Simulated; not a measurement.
# STM images of Rh(321)

Constant-current images of Rh(321), simulated with PBE, 14 × 10 k-points in the plane, at a sample bias of −1.2 V and +1.2 V. Heights count from the topmost atom.

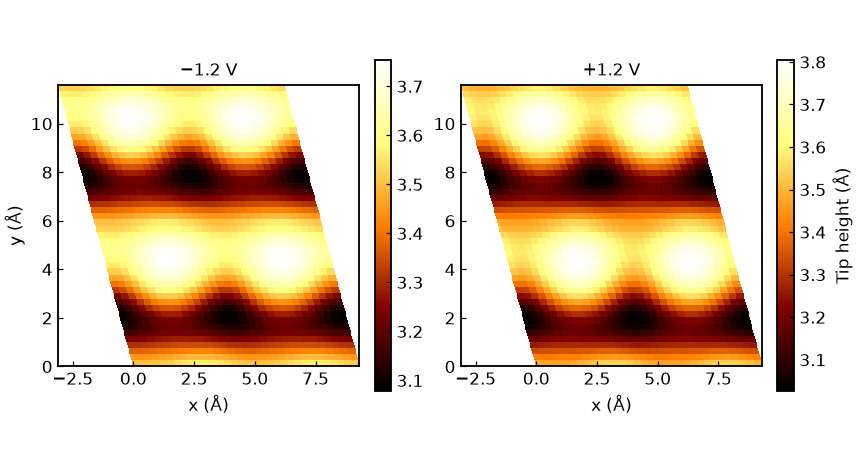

At −1.2 V, where electrons tunnel out of filled states of the sample, the tip stands highest over a Rh atom of the outermost layer, and its height varies by 0.68 Å. At +1.2 V, where electrons tunnel into empty states of the sample, the tip stands highest over a Rh atom of the outermost layer, and its height varies by 0.78 Å. Both polarities show the maximum at the same kind of site. The images rest on the density of states at the tip's centre (Tersoff–Hamann), without a real tip's shape or forces.

Measured cost: 8.7 min on 8 threads of Arm Neoverse V1, shared host (SCF and DOS, PBE, Rh, 18 atoms, k-mesh 14×10×1, cutoff 420 eV).
